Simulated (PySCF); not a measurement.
C₅H₄BF₃OS (SMILES FC(F)(F)OBc1cccs1)

The calculation's input:

```
{"job": {"kind": "nmr", "xc": "PBE0", "basis": "pcSseg-1"}, "charge": 0, "multiplicity": 1}
F      3.486823     0.698495     1.057410
C      3.027707     0.152931    -0.081682
F      3.614791     0.817715    -1.078421
F      3.527758    -1.093966    -0.112620
O      1.724165     0.201848    -0.203314
B      0.858527    -0.393410     0.695419
C     -0.625306    -0.230594     0.400318
C     -1.238901     0.432780    -0.642297
C     -2.638817     0.383062    -0.606445
C     -3.103002    -0.320375     0.467162
S     -1.838406    -0.927042     1.442037
H      1.272386    -0.981020     1.622546
H     -0.671711     0.937037    -1.403951
H     -3.277775     0.843777    -1.338092
H     -4.122652    -0.513248     0.737398
```

Run with:

```sh
OMP_NUM_THREADS=1 python probes_run.py task.json out
```

Geometry: GFN2-xTB.

These are results of PBE0/pcSseg-1, SCF density, gas phase, non-relativistic (PySCF 2.14.0), not measurements.

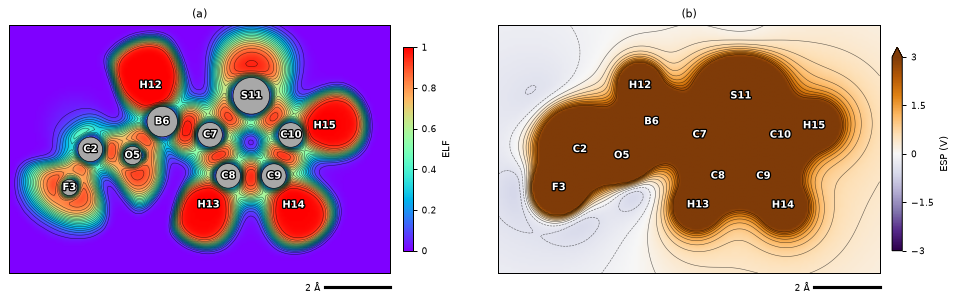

Figure 1. (a) electron localisation function; (b) electrostatic potential on the plane of atoms C7, B6 and H12. Grey discs cover the atomic cores in the ELF map.

Question: What does the map show?

Answer: The plane passes through C, F, O, B, S and H nuclei. C–O (1.31 Å): the ELF peaks at about 0.90 between the atoms, as expected for a polar covalent bond. C–F (1.33 Å): the ELF peaks at about 0.85 between the atoms: a polar covalent bond. C–C (1.36 Å): the ELF peaks at about 0.95 between the atoms; localised, covalent bonding. B–O (1.38 Å): the ELF peaks at about 0.90 between the atoms (a shared but strongly polarised pair). C–B (1.52 Å): the ELF peaks at about 0.95 between the atoms; a covalent bond. The ELF also peaks beside F3, O5 and S11, away from the bonds: lone-pair regions. In this plane, outside the dense part of the molecule, the potential is most negative (−0.6 V) near F3.

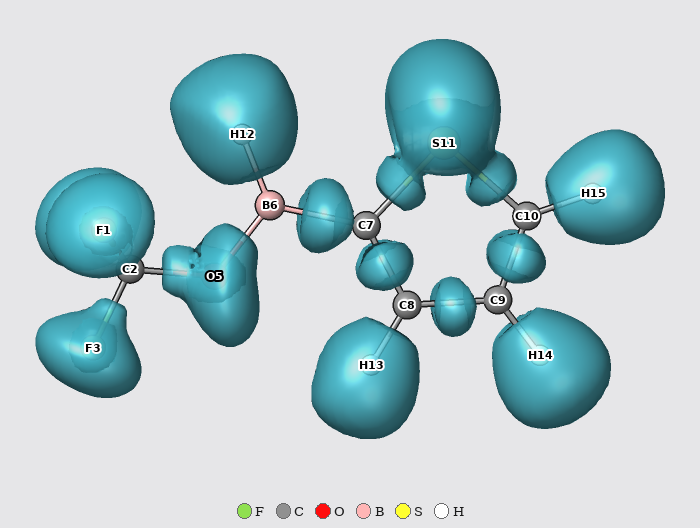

Figure 2. Isosurface of the electron localisation function at 0.75 (cyan), seen across its widest extent. Only the valence region is drawn (cores and ρ < 0.01 e/Å³ removed).

Question: What do the ELF domains correspond to?

Answer: At this value the surface marks out one region between bonded B–C atoms (shared pairs), three regions between bonded C–C atoms (shared pairs), four regions around hydrogen nuclei, three regions on F in which the atom's valence shell and bonds are merged, one region on O in which the atom's valence shell and bonds are merged and one region on S in which the atom's valence shell and bonds are merged.

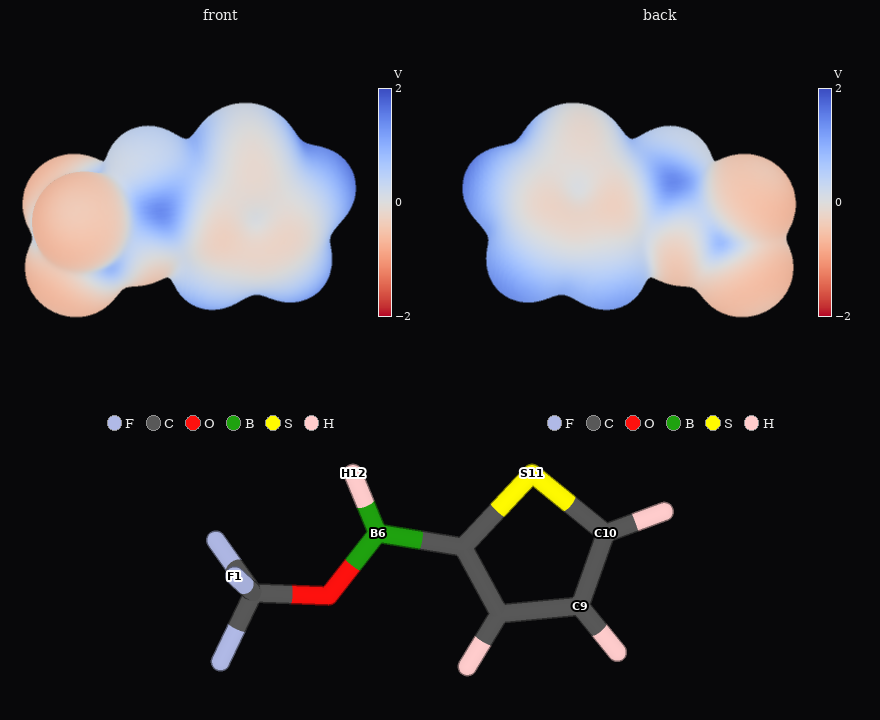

Figure 3. The electrostatic potential painted on the density surface at 0.002 e/bohr³, seen from the front and from behind; the colour scale runs from red (negative) to blue (positive). The bare structure is drawn below in the same view.

Question: Describe the electrostatic potential map.

Answer: The most negative region (about −0.6 V) lies over F1, F3 and F4, the most positive (about +1.5 V) over H15.

Question: What dipole moment does the calculation give?

Answer: Its dipole moment is 3.49 D.

Run time: the PBE0/pcSseg-1 NMR shielding run behind this (15 atoms in its input) needed 83 s of wall time on one thread of Arm Neoverse N1, with a peak memory of 0.93 GiB. The host was shared with other jobs.
